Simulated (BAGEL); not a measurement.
# HF/6-31G(d) (density fitting with qzvpp-jkfit, spherical functions) run of [S2]2− ([S2]2-)

What is the vertical singlet–triplet gap of [S2]2− ([S2]2-) at HF/6-31G* (density fitting with qzvpp-jkfit, spherical functions)? 

The calculation is run with BAGEL 1.2.2.

2 further runs of the same task are left out: 2 set aside as unsound or not needed.

### 1 Starting point

The species is [S2]2− (2 atoms), meant as a singlet with charge -2. The coordinates come from a GFN2-xTB relaxation.

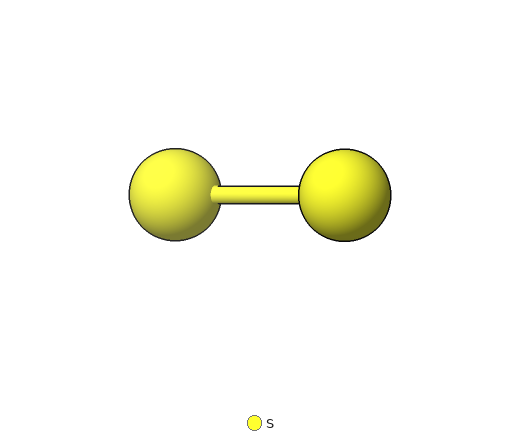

Viewed from a chosen angle; sulfur yellow.

### 2 The energy at HF/6-31G(d) (density fitting with qzvpp-jkfit, spherical functions)

The input, calc.json:

```json
{ "bagel": [

{
  "title": "molecule",
  "basis": "6-31gs.json",
  "df_basis": "qzvpp-jkfit",
  "angstrom": true,
  "geometry": [
    { "atom": "S", "xyz": [       0.701260,      -0.595700,      -0.444390 ] },
    { "atom": "S", "xyz": [      -0.701260,       0.595700,       0.444390 ] }
  ]
},

{
  "title": "hf",
  "charge": -2
},

{
  "title": "print",
  "file": "orbitals.molden",
  "orbitals": true
}

]}
```

The basis set 6-31G* is read from a file made from the Basis Set Exchange's data (not shown).

Started as:

```
$ BAGEL_NUM_THREADS=1 BAGEL calc.json > calc.out
```

Log:

```text
* using 1 threads per process

  ===============================================================
  ===============================================================

  *** Geometry ***

  { "atom" : "S", "xyz" : [      1.325189,     -1.125710,     -0.839775 ] },
  { "atom" : "S", "xyz" : [     -1.325189,      1.125710,      0.839775 ] },

  Number of auxiliary basis functions:      256

  Since a DF basis is specified, we compute 2- and 3-index integrals:
    o Being stored without compression. Storage requirement is 0.003 GB

  Number of basis functions:       36
  Number of electrons      :       32

    * METHOD: MOLECULE                             0.08

  *** RHF ***

  === Nuclear Repulsion ===
    66.2885764099

      * DIIS with orbital gradients will be used.

  === RHF iteration (6-31gs.json) ===
      0       -794.76361290          0.01120891           0.01
      1       -794.82987135          0.00581356           0.01
      2       -794.83751142          0.00099356           0.01
      3       -794.83779659          0.00025131           0.01
      4       -794.83781830          0.00002179           0.01
      5       -794.83781847          0.00000309           0.01
      6       -794.83781847          0.00000042           0.01
      7       -794.83781847          0.00000013           0.01
      8       -794.83781847          0.00000002           0.01
      9       -794.83781847          0.00000000           0.01
    * SCF iteration converged.

    * Permanent dipole moment:
           (    0.000000,    -0.000000,    -0.000000) a.u.

    * METHOD: HF                                   0.15

    * METHOD: PRINT                                0.01

  ===============================================================
```

Run time: 0.4 s. Hardware: 1 thread of Arm Neoverse N1, shared host.

### 3 The triplet at the same level

The input, input.json:

```json
{ "bagel": [

{
  "title": "molecule",
  "basis": "6-31gs.json",
  "df_basis": "qzvpp-jkfit",
  "angstrom": true,
  "geometry": [
    { "atom": "S", "xyz": [    0.701260,   -0.595700,   -0.444390 ] },
    { "atom": "S", "xyz": [   -0.701260,    0.595700,    0.444390 ] }
  ]
},
{ "title": "uhf", "charge": -2, "nopen": 2 },
{ "title": "print", "file": "orbitals.molden", "orbitals": true }

]}
```

The basis set 6-31G* is read from a file made from the Basis Set Exchange's data (not shown).

Started as:

```
$ BAGEL_NUM_THREADS=1 BAGEL input.json > input.out
```

Log:

```text
* using 1 threads per process

  ===============================================================
  ===============================================================

  *** Geometry ***

  { "atom" : "S", "xyz" : [      1.325189,     -1.125710,     -0.839775 ] },
  { "atom" : "S", "xyz" : [     -1.325189,      1.125710,      0.839775 ] },

  Number of auxiliary basis functions:      256

  Since a DF basis is specified, we compute 2- and 3-index integrals:
    o Being stored without compression. Storage requirement is 0.003 GB

  Number of basis functions:       36
  Number of electrons      :       32

    * METHOD: MOLECULE                             0.08

  *** Open-shell HF ***

  === Nuclear Repulsion ===
    66.2885764099

      * DIIS with orbital gradients will be used.

  === UHF iteration (6-31gs.json) ===
      0       -794.64481183          0.02146509           0.02
      1       -794.71493738          0.01165005           0.02
      2       -794.72340095          0.00528916           0.02
      3       -794.72505201          0.00040339           0.02
      4       -794.72516623          0.00013950           0.02
      5       -794.72518358          0.00003332           0.02
      6       -794.72518531          0.00000664           0.02
      7       -794.72518535          0.00000168           0.02
      8       -794.72518536          0.00000042           0.02
      9       -794.72518536          0.00000016           0.02
     10       -794.72518536          0.00000002           0.02
     11       -794.72518536          0.00000001           0.02
     12       -794.72518536          0.00000000           0.02
    * SCF iteration converged.

    * S^2 (UHF) is 2.0203

    * Permanent dipole moment:
           (    0.000000,    -0.000000,    -0.000000) a.u.

    * METHOD: UHF                                  0.33

    * METHOD: PRINT                                0.01

  ===============================================================
```

It took 0.57 s on 1 thread of Arm Neoverse N1, shared host.

### 4 Outcome

Level: HF/6-31G* (density fitting with qzvpp-jkfit, spherical functions).

| quantity | value |
| --- | --- |
| singlet: total energy | -794.83782 Eh |
| singlet: HOMO energy | 4.83 eV |
| singlet: LUMO energy | 15.87 eV |
| singlet: HOMO–LUMO gap (to an unbound level, set by the basis) | 11.04 eV |
| triplet: total energy | -794.72519 Eh |
| triplet: ⟨S²⟩ | 2.020 |
| vertical energy of the triplet above the singlet | 3.065 eV |

At this shape the triplet lies 3.06 eV (296 kJ/mol) above the singlet. The HOMO (singlet) lies at positive energy, 4.83 eV: the electron is unbound at this level or held by a compact basis; values depend on the basis.
